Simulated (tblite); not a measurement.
# BAsNH5 (SMILES B[AsH]N): GFN2-xTB (ALPB aniline, electronic temperature 100 K)

Aim: the energy difference between two shapes of BAsNH5 at GFN2-xTB (ALPB aniline, electronic temperature 100 K), from 2 runs. 

Program for the calculation: tblite 0.8.0.

8 further runs of the same task are left out: 3 that didn't finish, 5 set aside as unsound or not needed.

## 1. The structure to begin with

BAsNH5: 8 atoms, total charge 0, spin state singlet. SMILES: `B[AsH]N`. The shape comes from a force field and isn't a relaxed structure. This is one conformer, not always the lowest.

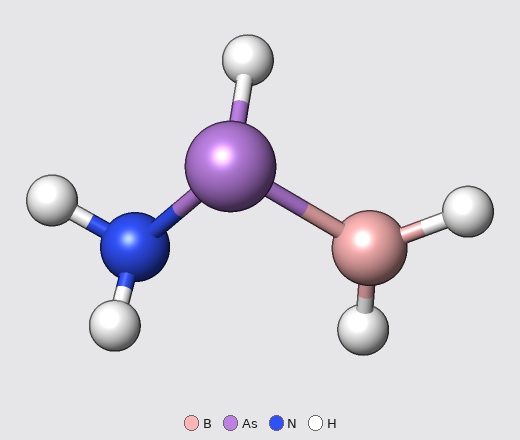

The structure, seen from a chosen angle (boron pink, arsenic purple, nitrogen blue, hydrogen white).

## 2. A single-point energy at GFN2-xTB (ALPB aniline, electronic temperature 100 K)

Contents of input.xyz:

```xyz
8

B     -0.937600     0.658000    -0.863900
As     0.869100     0.641100    -0.037500
N      0.564200    -1.107800     0.634100
H     -1.525100    -0.283300    -1.039500
H     -1.434100     1.726600    -1.253200
H      0.364200     1.333900     1.278200
H      1.365900    -1.269700     1.368500
H      0.825700    -1.756000    -0.142500
```

Contents of run.py:

```python
import json
import numpy as np
from tblite.interface import Calculator
from tblite.interface import symbols_to_numbers

symbols = list(map(str, np.loadtxt("input.xyz", skiprows=2, usecols=0, dtype=str, ndmin=1)))
numbers = np.array(symbols_to_numbers(symbols))
positions = np.loadtxt("input.xyz", skiprows=2, usecols=(1, 2, 3), ndmin=2) / 0.52917721

xtb = Calculator("GFN2-xTB", numbers, positions, charge=0, uhf=0)
xtb.set("temperature", 100 * 3.166811563e-6)
xtb.set("guess", 0)  # sad
xtb.add("spin-polarization", 0.5)
xtb.add("alpb-solvation", "aniline")
res = xtb.singlepoint()

print(f"Energy: {res.get('energy') * 627.5095:.8f} kcal/mol")
eps = np.atleast_2d(res.get("orbital-energies")) * 27.211386
occ = np.atleast_2d(res.get("orbital-occupations"))
filled = occ.sum(axis=0) if eps.shape[0] == 1 else occ[0]
homo = np.nonzero(filled > 0.5)[0].max()
print("  MO   occupation   energy/eV")
for i in range(max(0, homo - 4), min(eps.shape[1], homo + 5)):
    print(f"{i + 1:4d} {filled[i]:10.4f} {eps[0, i]:12.4f}")
mu = res.get("dipole") * 2.541746
print(f"|mu|: {np.linalg.norm(mu):.4f} D, components " + " ".join(f"{c:.4f}" for c in mu))
q = res.get("charges")
print("Charges:", " ".join(f"{s}{i + 1}={c:+.4f}" for i, (s, c) in enumerate(zip(symbols, q))))
out = {k: np.asarray(res.get(k)).tolist() for k in ("energy", "gradient", "charges", "dipole", "orbital-energies", "orbital-occupations")}
out.update(symbols=symbols, positions=(positions * 0.529177210903).tolist())
json.dump(out, open("results.json", "w"))
```

Launch:

```bash
$ python run.py
```

The program printed:

```text
------------------------------------------------------------
  cycle        total energy    energy error   density error
------------------------------------------------------------
      1     -8.936513267322  -8.9879058E+00   2.8994067E-01
      2     -9.013587122532  -7.7073855E-02   1.8079199E-01
      3     -9.023361185567  -9.7740630E-03   1.0299539E-01
      4     -8.996359598705   2.7001587E-02   1.1059197E-01
      5     -9.027974721368  -3.1615123E-02   4.8933532E-02
      6     -9.032167870719  -4.1931494E-03   1.2927003E-02
      7     -9.032302785199  -1.3491448E-04   1.9307172E-03
      8     -9.032304255682  -1.4704829E-06   8.6682199E-04
      9     -9.032306119621  -1.8639399E-06   8.9023291E-04
     10     -9.032306687360  -5.6773835E-07   3.1224342E-04
     11     -9.032306820686  -1.3332666E-07   4.8627247E-05
     12     -9.032306823538  -2.8512268E-09   1.5188181E-05
------------------------------------------------------------

 total:                                   0.005 sec
Energy: -5667.85833868 kcal/mol
  MO   occupation   energy/eV
   5     1.0000     -12.5051
   6     1.0000     -11.8127
   7     1.0000     -11.6900
   8     1.0000     -11.0139
   9     1.0000      -9.8353
  10     0.0000      -7.4737
  11     0.0000      -4.3045
  12     0.0000      -3.2498
  13     0.0000       0.0631
|mu|: 1.1598 D, components 0.4746 -0.8705 -0.6018
Charges: B1=+0.2430 As2=+0.0591 N3=-0.3741 H4=-0.0825 H5=-0.1258 H6=-0.0346 H7=+0.1529 H8=+0.1620
```

Wall time 0.2 s (1 thread of Arm Neoverse N1, shared host).

## 3. The distorted shape, same level

Contents of start.xyz:

```xyz
8

B     -0.778749     0.582575    -0.837409
As     1.048264     0.765301    -0.067817
N      0.555865    -1.159082     0.595928
H     -1.398463    -0.193155    -0.952388
H     -1.659632     1.780209    -1.269195
H      0.193718     1.396850     1.038820
H      1.365203    -1.209373     1.401242
H      0.761183    -1.640453    -0.238450
```

Contents of run.py:

```python
import json
import numpy as np
from tblite.interface import Calculator
from tblite.interface import symbols_to_numbers

symbols = list(map(str, np.loadtxt("start.xyz", skiprows=2, usecols=0, dtype=str, ndmin=1)))
numbers = np.array(symbols_to_numbers(symbols))
positions = np.loadtxt("start.xyz", skiprows=2, usecols=(1, 2, 3), ndmin=2) / 0.529177210903

calc = Calculator("GFN2-xTB", numbers, positions, charge=0, uhf=0)
calc.set("guess", 0)  # sad
calc.set("temperature", 100 * 3.166811563e-6)
calc.add("spin-polarization", 0.5)
calc.add("alpb-solvation", "aniline")
sp = calc.singlepoint()

print(f"Total energy: {sp.get('energy') * 2625.4996:.8f} kJ/mol")
eps = np.atleast_2d(sp.get("orbital-energies")) * 27.211386
occ = np.atleast_2d(sp.get("orbital-occupations"))
filled = occ.sum(axis=0) if eps.shape[0] == 1 else occ[0]
homo = np.nonzero(filled > 0.5)[0].max()
print("  MO   occupation   energy/eV")
for i in range(max(0, homo - 4), min(eps.shape[1], homo + 5)):
    print(f"{i + 1:4d} {filled[i]:10.4f} {eps[0, i]:12.4f}")
mu = sp.get("dipole") * 2.541746
print(f"|mu|: {np.linalg.norm(mu):.4f} D, components " + " ".join(f"{c:.4f}" for c in mu))
q = sp.get("charges")
print("Charges:", " ".join(f"{s}{i + 1}={c:+.4f}" for i, (s, c) in enumerate(zip(symbols, q))))
out = {k: np.asarray(sp.get(k)).tolist() for k in ("energy", "gradient", "charges", "dipole", "orbital-energies", "orbital-occupations")}
out.update(symbols=symbols, positions=(positions * 0.529177210903).tolist())
json.dump(out, open("results.json", "w"))
```

Launch:

```bash
$ python run.py
```

The program printed:

```text
------------------------------------------------------------
  cycle        total energy    energy error   density error
------------------------------------------------------------
      1     -8.833734564925  -8.9123239E+00   3.1947012E-01
      2     -8.932656050674  -9.8921486E-02   1.9806720E-01
      3     -8.951150799667  -1.8494749E-02   1.0500010E-01
      4     -8.893089072942   5.8061727E-02   1.3115513E-01
      5     -8.953857354287  -6.0768281E-02   6.7881993E-02
      6     -8.961818042168  -7.9606879E-03   2.2405984E-02
      7     -8.962684545417  -8.6650325E-04   3.8580931E-03
      8     -8.962714309953  -2.9764536E-05   2.8571935E-03
      9     -8.962729730058  -1.5420105E-05   4.9120844E-04
     10     -8.962730682884  -9.5282624E-07   3.1802988E-04
     11     -8.962730826284  -1.4340006E-07   1.0681928E-04
     12     -8.962730836174  -9.8892077E-09   3.1571752E-05
     13     -8.962730838414  -2.2406805E-09   3.0530779E-05
     14     -8.962730840027  -1.6131452E-09   2.1646006E-06
------------------------------------------------------------

 total:                                   0.006 sec
Total energy: -23531.64623540 kJ/mol
  MO   occupation   energy/eV
   5     1.0000     -12.1080
   6     1.0000     -11.9234
   7     1.0000     -11.3476
   8     1.0000     -10.9338
   9     1.0000     -10.3763
  10     0.0000      -7.4902
  11     0.0000      -5.7291
  12     0.0000      -4.4099
  13     0.0000      -2.1154
|mu|: 1.7409 D, components 1.6158 -0.6308 -0.1478
Charges: B1=+0.2614 As2=+0.0881 N3=-0.4046 H4=-0.0460 H5=-0.2233 H6=-0.0046 H7=+0.1537 H8=+0.1753
```

Wall time 0.2 s (1 thread of Arm Neoverse N1, shared host).

## 4. Summary of results

Level: GFN2-xTB (ALPB aniline, electronic temperature 100 K).

| quantity | value |
| --- | --- |
| first shape: total energy | -9.03231 Eh |
| first shape: dipole moment | 1.16 D |
| first shape: HOMO energy | -9.84 eV |
| first shape: LUMO energy | -7.47 eV |
| first shape: HOMO–LUMO gap | 2.36 eV |
| first shape: largest force on an atom | 2.679 eV/Å |
| distorted shape: total energy | -8.96273 Eh |
| distorted shape: dipole moment | 1.74 D |
| distorted shape: HOMO energy | -10.38 eV |
| distorted shape: LUMO energy | -7.49 eV |
| distorted shape: HOMO–LUMO gap | 2.89 eV |
| distorted shape: largest force on an atom | 8.873 eV/Å |
| energy change with the atoms displaced | 1.893 eV |

With the atoms displaced the energy rises by 1.89 eV (44 kcal/mol). The first shape isn't relaxed at this level, so the change isn't measured from a minimum. The largest force (first shape) is 2.68 eV/Å: the shape isn't a stationary point for this species at this level. Mulliken charges (first shape) run from -0.37 on N3 to +0.24 on B1. Mulliken charges (distorted shape) run from -0.40 on N3 to +0.26 on B1.
